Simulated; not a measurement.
# SrHfO3 (model cell, started as cubic perovskite with Hf in the octahedra): phonons and vibrational spectra, part 2 of 3

Aim: the vibrations of SrHfO3 (model cell, started as cubic perovskite with Hf in the octahedra), their spectra, and whether the structure is stable.

DFT LDA, scalar-relativistic, plane waves, PAW; PAW set soft_1.

So far: The starting structure; Bringing the structure to rest. The relaxed cell has a = 4.069 Å (conventional setting).

The structure was built from a prototype and need not be the compound's stable phase.

## (3) Relaxing to small forces for the phonons

Phonons need a cell at rest on their own settings, so the relaxation is repeated with tight tolerances on forces and stress, using the mesh and the filling of the phonon run that follows.

Input file input.yaml:

```yaml
crystal:
  lattice:
    - [4.0685590772, 0.0, 0.0]
    - [0.0, 4.0685590772, 0.0]
    - [0.0, 0.0, 4.0685590772]
  atoms:
    - { symbol: Sr, position: [0.0, 0.0, 0.0] }
    - { symbol: Hf, position: [0.5, 0.5, 0.5] }
    - { symbol: O, position: [0.5, 0.5, 0.0] }
    - { symbol: O, position: [0.5, 0.0, 0.5] }
    - { symbol: O, position: [0.0, 0.5, 0.5] }
kpoints:
  mp_grid: { grid: [8, 8, 8] }
hamiltonian:
  xc: lda
  pseudopotentials: { kind: paw, paw: { folder: soft_1 }, xc_functional: pbe }
scf:
  occupations: { method: fixed }
output:
  forces: true
  stress: true
  eigenvalues: true
relax:
  adjacent_minimum: "off"
  f_tol: 0.001
  max_steps: 60
  cell: { stress_tol: 0.01 }
```

Run with:

```bash
$ dft run input.yaml --threads 8 --pin off --max-ram 16384MiB --backend cpu --events-out ev --progress --plain --runs-dir out
```

Numbers of over 12 decimals in the logs are rounded to 6 here.

Output:

```text
[...]
Crystal: 5 atoms, lattice volume = 67.348 Å³
Basis set: ecut = 420 eV, 1357 PW (Γ)
Bands: 33, of which v1, the nominal top of the filled ones, is band 27 counted from 1 (26 counted from 0)
Symmetry: 48 space group operations
[...]
k-points: 35 of 512
[...]
cell:  # Å, volume = 67.3476 Å³
    - [4.0685590772, 0.0, 0.0]
    - [0.0, 4.0685590772, 0.0]
    - [0.0, 0.0, 4.0685590772]
  atoms:
    - { symbol: Sr, position: [0.0, 0.0, 0.0] }
    - { symbol: Hf, position: [0.500000, 0.500000, 0.500000] }
    - { symbol: O, position: [0.500000, 0.500000, 0.0] }
    - { symbol: O, position: [0.500000, 0.0, 0.500000] }
    - { symbol: O, position: [0.0, 0.500000, 0.500000] }
[key lines of the parts left out:]
SCF converged after 7 iterations
Free energy (F): -20597.173354 eV
Fermi energy:    10.490428 eV
P = ⅓ Tr σ = -0.0017 GPa (-0.017 kbar)
```

Run time: 1.9 s. Hardware: 8 threads of Arm Neoverse V2, shared host; peak memory 0.47 GiB; 12 s of CPU time.

Little changed from the start: no atom moved by 0.005 Å and no cell edge by 0.1 %.

This step gave:

```yaml
pressure: -0.001674 GPa
```

The forces vanish by symmetry and the pressure is -0.002 GPa, within the tolerances set. The cell now holds 13.47 Å³/atom.

## (4) Zone-centre response

The zone centre comes first: it holds the modes that light can see, as far as symmetry allows. The response to a homogeneous field gives the Born charges and the dielectric tensor.

input.yaml, as its differences from that of step 3:

```diff
@@ -19,9 +19,6 @@
 output:
-  forces: true
-  stress: true
   eigenvalues: true
-relax:
-  adjacent_minimum: "off"
-  f_tol: 0.001
-  max_steps: 60
-  cell: { stress_tol: 0.01 }
+phonons:
+  method: dfpt
+  dielectric: true
+  rigid_motions: translations
```

Output:

```text
[...]
Crystal: 5 atoms, lattice volume = 67.348 Å³
Basis set: ecut = 420 eV, 1357 PW (Γ), exchange–correlation on 60×60×60 points (8 copies of the dense FFT grid, shifted against one another)
Bands: 33, of which v1, the nominal top of the filled ones, is band 27 counted from 1 (26 counted from 0)
Symmetry: 48 space group operations
k-points: 170 of 512 (irreducible under 2 space group operations, time reversal used)
[...]
SCF iter   1: F=—  HF=-20598.539612 eV  |F-HF|=—  |Δ(HF+E_count)|=         —  Δρ=9.14e-2  dr2=4.71e0  ethr=3.10e-3  ⟨swp⟩=5.1  Hψ=21178  notcnv=0  defer=521
[...]
SCF iter  11: F=-20597.173356 eV  HF=-20597.173356 eV  |F-HF|=6.91e-11  |Δ(HF+E_count)|=  1.82e-11  Δρ=3.36e-7  dr2=6.11e-11  ethr=1.00e-12  ⟨swp⟩=16.3  Hψ=42198  notcnv=0
SCF 1 converged in 11 iterations: F = -20597.173356 eV  dr2 = 6.11e-11
[...]
DFPT response loops at Γ: preconditioner auto → none (the input reference at scf.mixing.eps_inf says where Resta's filter doesn't serve); β = 0.50; Broyden in place of MSR1
SCF converged after 11 iterations
Free energy (F): -20597.173356 eV
[...]
Internal energy: -20597.173356 eV  (E = F + TS)
E sigma→0 (E₀):  -20597.173356 eV
Fermi energy:    10.490430 eV
[...]
--- Band table (eV; the first three rows and the last of 170) ---
  k-point 0: bands = [... 23 lower, 9.4740, 10.3638, 10.3638, 10.3638, 14.1916, 14.1916, 14.1916, 15.2151, ... 2 higher]
  k-point 1: bands = [... 23 lower, 9.3530, 9.8270, 10.3093, 10.3093, 14.2625, 14.6000, 14.6000, 15.5561, ... 2 higher]
  k-point 2: bands = [... 23 lower, 8.9237, 9.0872, 10.2285, 10.2285, 14.4528, 15.5691, 15.5691, 16.1568, ... 2 higher]
  k-point 169: bands = [... 23 lower, 6.8691, 10.4904, 10.4904, 10.4904, 16.7801, 16.7801, 16.7801, 18.9291, ... 2 higher]
--- Phonons (Γ-DFPT): 4 representative perturbations + reference, on 170 of 512 k-points (Σ response iterations 14) ---
  k mesh reduced under 2 symmetry operations, with k and −k counted as one. Each operation leaves every solved perturbation unchanged. A smaller set is not considered because the run solves the response to a homogeneous field
  ASR residual: 3.189e-4 → 0.000e0 eV/Å²; symmetrization residual: 2.831e-5 eV/Å²
  ASR residual per site (eV/Å²): 2.08e-4 8.24e-5 3.19e-4 3.19e-4 3.19e-4
  Γ frequencies (cm⁻¹): -68.48 -68.48 -68.48 0.00 0.00 0.00 101.32 101.32 101.32 177.81 177.81 177.81 612.51 612.51 612.51
  ε∞ (high-frequency dielectric tensor):
        4.483514     0.000000     0.000000
        0.000000     4.483514     0.000000
        0.000000     0.000000     4.483514
  softest optical mode at Γ: -68.48 cm⁻¹; the repairs (sum rule, projections) moved no ω² at Γ by more than (3.56 cm⁻¹)²
  Born effective charges Z* (e; rows j = field, columns β = displacement):
    site 0:
         2.58584    0.00000    0.00000
        -0.00000    2.58584    0.00000
         0.00000    0.00000    2.58584
    site 1:
         5.80212    0.00000    0.00000
         0.00000    5.80212    0.00000
         0.00000    0.00000    5.80212
    site 2:
        -1.87347    0.00000    0.00000
        -0.00000   -1.87347    0.00000
         0.00000    0.00000   -4.64102
    site 3:
        -1.87347    0.00000    0.00000
        -0.00000   -4.64102    0.00000
         0.00000    0.00000   -1.87347
    site 4:
        -4.64102    0.00000    0.00000
        -0.00000   -1.87347    0.00000
         0.00000    0.00000   -1.87347
  Z* charge neutrality: 1.947e-5 e pre-enforcement
  k-mesh period / interband length: 32.5 Å / 1.57 Å = 20.80 at k = (0.0000, 0.0000, 0.0000), direct gap 3.828 eV — 14 or more, which is no proof of convergence
  optical modes at Γ without the LO–TO term, one row a degenerate level:
      ω (cm⁻¹)  modes    IR ((D/Å)²/amu)
        -68.48      3            42.8088
        101.32      3             0.0000
        177.81      3            31.2094
        612.51      3            67.8648
  optical modes at Γ + LO–TO along q̂ = [1.0000, 0.0000, 0.0000]:
      ω (cm⁻¹)  modes    IR ((D/Å)²/amu)
        -68.48      2            28.5392
        101.32      3             0.0000
        116.54      1             0.2676
        177.81      2            20.8063
        347.48      1             7.8106
        612.51      2            45.2432
        775.78      1            39.2161
  optical modes at Γ + LO–TO along q̂ = [0.0000, 1.0000, 0.0000]:
      ω (cm⁻¹)  modes    IR ((D/Å)²/amu)
        -68.48      2            28.5392
        101.32      3             0.0000
        116.54      1             0.2676
        177.81      2            20.8063
        347.48      1             7.8106
        612.51      2            45.2432
        775.78      1            39.2161
  optical modes at Γ + LO–TO along q̂ = [0.0000, 0.0000, 1.0000]:
      ω (cm⁻¹)  modes    IR ((D/Å)²/amu)
        -68.48      2            28.5392
        101.32      3             0.0000
        116.54      1             0.2676
        177.81      2            20.8063
        347.48      1             7.8106
        612.51      2            45.2432
        775.78      1            39.2161
```

Elapsed: 42 s, on 8 threads; peak memory 1.7 GiB; 5 min of CPU time.

In the SCF lines HF is the Harris–Foulkes energy and dr2 the Hartree energy of the density residual, in eV; the loop may stop once dr2 is under the threshold and the program's other checks hold. Hψ counts applications of the Hamiltonian.

This step gave:

* sum-rule residual before enforcement: 3.19e-4 eV/Å²
* miss of the charge sum rule: 1.95e-5 e
* point group: m-3m
* highest optical mode at the zone centre (no LO-TO term): 612.5 cm⁻¹
* lowest optical zone-centre mode: -68.48 cm⁻¹
* mean high-frequency dielectric constant: 4.484
* largest Born charge (third of the trace): 5.802 e
* top of the zone-centre spectrum with the field: 775.8 cm⁻¹

Without the LO-TO term. Patterns of degenerate modes are one choice out of their space. The modes at Γ (shares of kinetic energy by element, %) (negative means imaginary):

```tsv
mode	frequency (cm⁻¹)	symmetry	Sr %	Hf %	O %
1	-68.5	T1u	51	3	47
2	-68.5	T1u	51	3	47
3	-68.5	T1u	51	3	47
4	0.0	acoustic	28	57	15
5	0.0	acoustic	28	57	15
6	0.0	acoustic	28	57	15
7	101.3	T2u	0	0	100
8	101.3	T2u	0	0	100
9	101.3	T2u	0	0	100
10	177.8	T1u	21	38	40
11	177.8	T1u	21	38	40
12	177.8	T1u	21	38	40
13	612.5	T1u	0	2	98
14	612.5	T1u	0	2	98
15	612.5	T1u	0	2	98
```

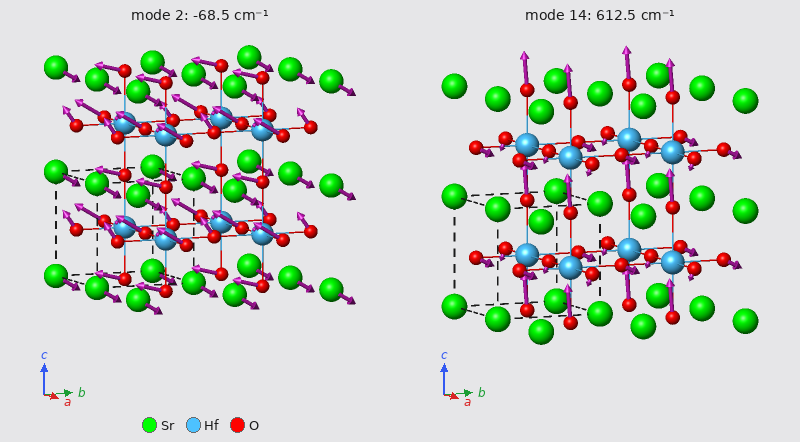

Displacement patterns of modes 2 and 14 at Γ; arrows are exaggerated. 2×2×2 cells are drawn. Some periodic images of atoms are drawn too.

Optical modes at the zone centre, without and with the macroscopic field of the longitudinal modes; each column is sorted by frequency, so a row need not hold one and the same mode. Modes with and without the field, by row:

```tsv
rank among optical modes	no field (cm⁻¹)	q along (1, 0, 0) (cm⁻¹)
1	-68.5	-68.5
2	-68.5	-68.5
3	-68.5	101.3
4	101.3	101.3
5	101.3	101.3
6	101.3	116.5
7	177.8	177.8
8	177.8	177.8
9	177.8	347.5
10	612.5	612.5
11	612.5	612.5
12	612.5	775.8
```

Born charge (rows field, columns displacement) (e), principal values of the symmetric part by kind of site:

```tsv
atom	atoms with these values	low	middle	high	mean
Sr1	1	2.59	2.59	2.59	2.59
Hf2	1	5.80	5.80	5.80	5.80
O3	3	-4.64	-1.87	-1.87	-2.80
```

In full for Hf2:

```
5.80 0.00 0.00
0.00 5.80 0.00
0.00 0.00 5.80
```

High-frequency dielectric tensor:

```
4.48 0.00 0.00
0.00 4.48 0.00
0.00 0.00 4.48
```

Transverse modes; imaginary modes are left out. Lines of the infrared spectrum (strongest = 100):

```tsv
position (cm⁻¹)	label	relative intensity
101	T2u	0.0
178	T1u	46
612	T1u	100
```

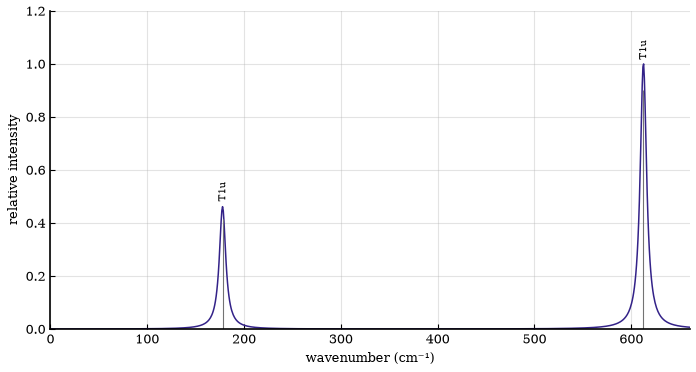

The infrared spectrum, broadened with Lorentzians of width 8 cm⁻¹; bars mark the lines.

Before it was imposed, the acoustic sum rule was missed by 3.2e-4 eV/Å² and the charge sum rule by 1.9e-5 e. Small misses are needed for a sound result but don't prove that mesh and cutoff are converged. The lowest optical mode is imaginary, 68.5i cm⁻¹, so the energy falls along it.

(Continued in part 3 of 3.)

[Logs are printed without paths, hosts, clocks, repeated set-up lines and the standing remarks that a program may print on its own settings, such as how far it seeks lower states.]

[Hosts, paths, dates, database ids (printed as entryN), source tags and the programs' standing remarks are cut or masked in the printed files.]
